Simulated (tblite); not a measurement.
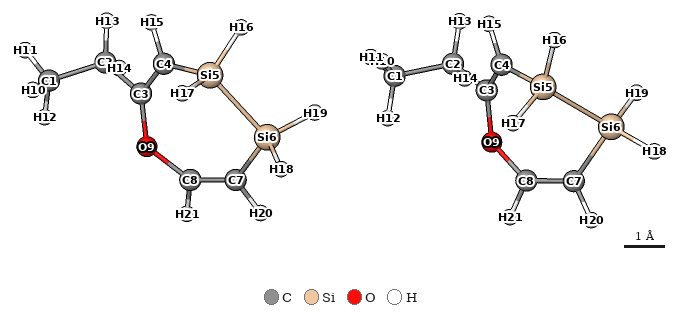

Two geometries of C6H12OSi2, drawn at one scale. One is the start of a relaxation, the other its converged end. Style: ball-and-stick. Shown at a tilt.

Level of theory: tblite 0.8.0, GFN2-xTB geometry optimisation, gas phase. 

**Which of the two is the end point?**

The right one is the relaxed one. The energy falls by 0.831 eV in 135 geometry steps. The largest move after the best rigid fit is that of H18, 1.18 Å. Largest moves by element: H 1.18 Å, Si 0.40 Å, C 0.29 Å, O 0.25 Å. Among the contacts that change: Si5–Si6 2.235 → 2.302 Å, C4–Si5 1.830 → 1.872 Å, C1–H12 1.122 → 1.087 Å, C8–O9 1.384 → 1.351 Å. Bond angles that change, for instance: Si6–Si5–H16 106.6° → 118.9°, C2–C3–O9 119.0° → 107.6°, Si5–Si6–H18 108.2° → 119.2°. Among other motions, torsion angles change about C8–O9 by about 45°, Si6–C7 by about 40°, Si5–Si6 by about 35°. The run took 1.9 s on 1 thread of Intel(R) Xeon(R) Processor @ 2.70GHz, with other jobs on the host.
